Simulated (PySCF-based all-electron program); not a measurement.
```xyz
6
charge 0, multiplicity 1
Mo    0.0071   -0.0138   -0.0023
C     0.0309   -0.0154    1.7022
Cl    2.2358    0.0695   -0.6944
F    -1.0809    1.5855   -0.5309
F    -0.9577   -1.5877   -0.2279
H    -0.1367   -0.0484    2.8711
```

Geometry: a fixed input geometry, not necessarily a minimum.

What structure does this define?

It has 6 atoms: 1 carbon, 1 hydrogen, 1 chlorine, 2 fluorine and 1 molybdenum (CHClF₂Mo). Coordination, clear cases only: 1 Mo tetrahedral.

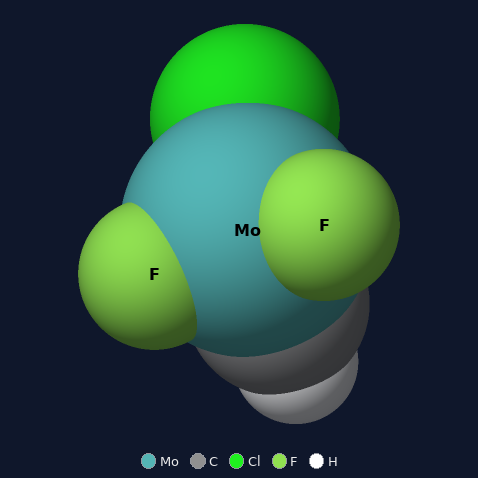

Simulated data, not a measurement (program: PySCF-based all-electron program).
